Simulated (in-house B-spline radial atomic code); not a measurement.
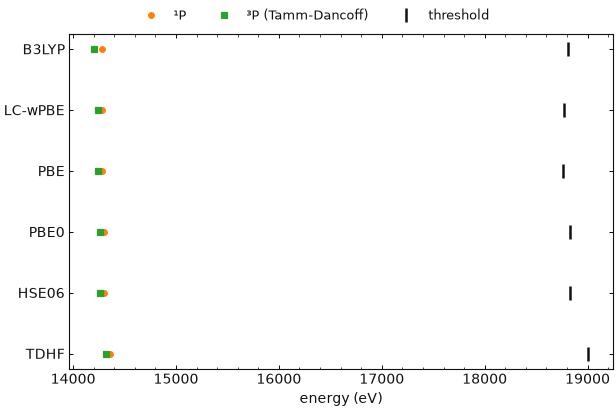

Sr³⁶⁺ (Z = 38), configuration 1s2. All runs are linear response, non-relativistic, without spin-orbit coupling, computed with an in-house B-spline radial code. The plot shows the lowest ¹P (full response) and ³P (Tamm-Dancoff) excitations, 1s→2p, by B3LYP, HSE06, LC-wPBE, PBE, PBE0 and TDHF, with each method's ionisation threshold.

> How do the methods compare?

The ¹P energy runs from 14.28 keV (B3LYP) to 14.36 keV (TDHF), the ³P energy from 14.20 keV (B3LYP) to 14.32 keV (TDHF). The gap between the two (full singlet less Tamm-Dancoff triplet) is smallest for LC-wPBE (32.7 eV) and largest for B3LYP (76.3 eV). The thresholds spread from 18.77 keV to 19.00 keV.

Run times: 4 of the runs behind this took 0.1 s of wall time each, on one thread of Intel Xeon Platinum 8488C (Sapphire Rapids). The hosts were shared with other jobs, which can slow a run.
